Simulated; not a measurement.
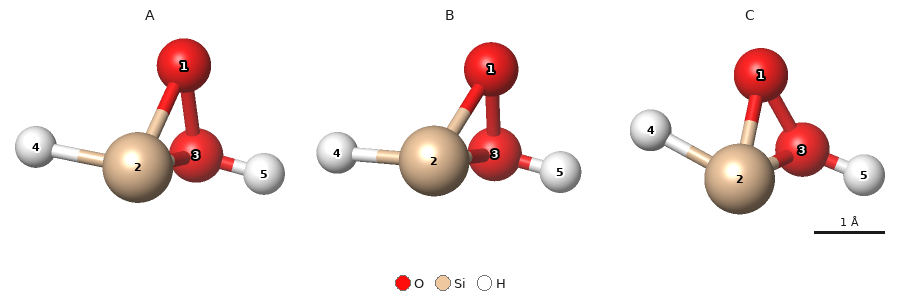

3 geometries from one relaxation of SiH$_{2}$O$_{2}$, in shuffled order. A ball-and-stick model, seen at a tilt.

Method: RKS PBE-D4/def2-SVP. Settings: force threshold 0.03 eV/Å; at most 250 steps.

Order the frames from highest to lowest energy.

Answer. C, A, B. They are steps 0, 2, 6, at +328.6 kJ/mol, +21.4 kJ/mol relative to the last. The atom that moves furthest after the best rigid fit is O1 (0.47 Å). By element the largest moves are O 0.47 Å, Si 0.42 Å, H 0.41 Å. Some distances before and after: Si2–O3 1.617 → 2.010 Å, O1–O3 1.320 → 1.496 Å, O1–Si2 1.712 → 1.816 Å, Si2–H4 1.472 → 1.554 Å. Bond angles that change, for instance: O1–O3–H5 138.2° → 101.3°, O1–Si2–H4 71.4° → 97.1°, O3–Si2–H4 105.0° → 89.5°. Among other motions, torsion angles change about O1–Si2 by about 50°. Over 6 geometry steps the energy falls by 328.6 kJ/mol. The largest force component goes from 7.7 to 0.012 eV/Å. The run took 5.5 s on 2 threads of Arm Neoverse V1 (shared host).
